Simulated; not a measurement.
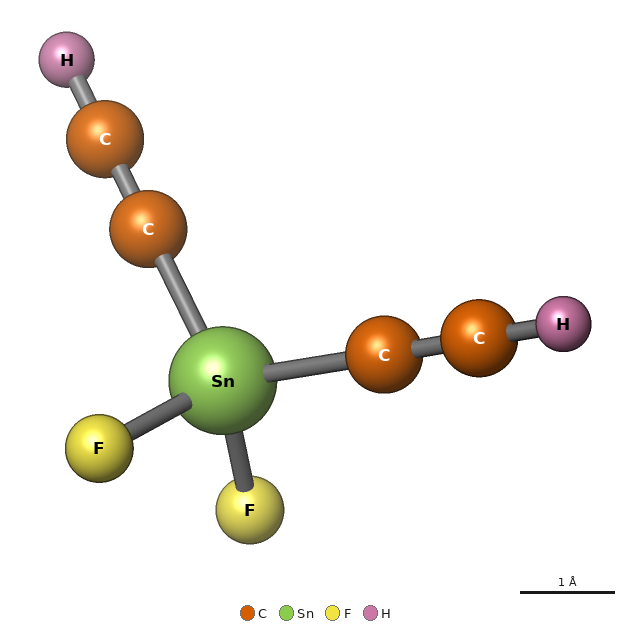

Starting geometry of the run.

Input file:

```yaml
crystal:
  periodic: [false, false, false]
  atoms:
    - {symbol: C, position_ang: [1.164273, -2.663189, -0.081956]}
    - {symbol: C, position_ang: [0.800779, -1.543938, -0.335649]}
    - {symbol: Sn, position_ang: [0.177610, 0.358157, -0.749755]}
    - {symbol: F, position_ang: [-0.866871, 0.322928, -2.333232]}
    - {symbol: F, position_ang: [1.689177, 1.398421, -1.231900]}
    - {symbol: C, position_ang: [-0.864982, 1.354819, 0.698521]}
    - {symbol: C, position_ang: [-1.477681, 1.933381, 1.558225]}
    - {symbol: H, position_ang: [1.487299, -3.655328, 0.140343]}
    - {symbol: H, position_ang: [-2.021003, 2.448349, 2.318304]}
basis:
  gaussian: {orbitals: def2-SVP}
hamiltonian: {xc: {name: revPBE}, dispersion: d3bj}
md: {timestep: 2 fs, n_steps: 20, ensemble: nve, temperature: 1500, initial_velocities: maxwell_boltzmann, seed: 229}
```

It was started with:

```sh
dft run in.yaml --threads 4 --pin off --events-out ev --progress --plain --max-ram 11315MiB
```

What the program printed (its end):

```
mean field -15432.47918820 eV, -567.1331496563 hartree, gradient 1.1e-5 eV, S^2 0.000000; 1 other end points of the search recorded, 0 dependent functions left out
the calculation of the forces begins
reference -15432.47924363 eV, -567.1331516931 hartree; 33, 33 occupied and 87, 87 virtual orbitals, 1335 factors
md step    20: t =    40.00 fs  T =   442.8 K  F+E_penalty+E_count = -15432.92589034 eV  E_kin = 0.400691 eV  conserved = -15432.52519892 eV  (33 SCF iters, 5 dispersion substeps)
Total energy: -15432.92594577 eV, -567.1495676940 hartree
Atom 0 at     0.954676    -2.715522    -0.342169 Å, force    -1.345620     2.547066     0.954773 eV/Å
Atom 1 at     0.718626    -1.519246     0.033860 Å, force     0.687371    -1.287808    -1.644555 eV/Å
Atom 2 at     0.222111     0.474791    -0.777473 Å, force    -0.347390    -1.947003     0.601784 eV/Å
Atom 3 at    -0.968291    -0.147309    -2.278401 Å, force     0.833036     0.780863     0.648361 eV/Å
Atom 4 at     1.946622     1.318179    -1.303737 Å, force    -0.999898    -0.119819     0.111410 eV/Å
Atom 5 at    -1.005797     1.381013     0.723191 Å, force    -0.670288     0.240707     1.026676 eV/Å
Atom 6 at    -1.675341     1.663831     1.754453 Å, force     1.268365     1.957554     0.052706 eV/Å
Atom 7 at     0.697598    -3.757956    -0.526578 Å, force     0.516864    -0.119226     0.044247 eV/Å
Atom 8 at    -1.903267     2.419628     2.635578 Å, force     0.057560    -2.052334    -1.795401 eV/Å
Dipole moment:    -0.168985     0.128924     0.375065 e Å
```

Self-consistency was reached.

The calculation behind this (9 atoms in its input) took 12 s of wall time on 4 threads of AMD EPYC 9R45. The host was shared, so the time is rough. The program was a development build.
